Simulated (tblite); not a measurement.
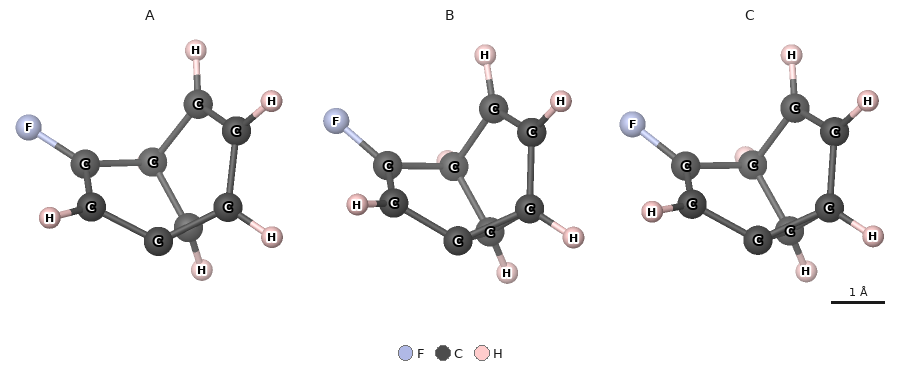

3 geometries from one relaxation of C8H6F (multiplicity 2), in shuffled order. The picture is a ball-and-stick view, seen at a tilt.

All numbers below come from GFN2-xTB geometry optimisation, gas phase (tblite 0.8.0). 

Order the frames from highest to lowest energy.

A, C, B. They are steps 0, 9, 33, at +38.6 kJ/mol, +5.88 kJ/mol relative to the last. The largest move after the best rigid fit is that of an H atom, 0.33 Å. By element the largest moves are H 0.33 Å, F 0.19 Å, C 0.13 Å. Some distances before and after: C–C 1.481 → 1.518 Å, C–C 1.450 → 1.483 Å, C–C 1.357 → 1.334 Å, C–C 1.489 → 1.470 Å. Bond angles that change, for instance: C–C–C 108.8° → 99.7°, C–C–C 122.7° → 115.8°, C–C–H 120.4° → 126.1°. After 33 geometry steps the energy has fallen by 38.6 kJ/mol. The run took 0.17 s on 1 thread of Arm Neoverse V2, on a shared host.
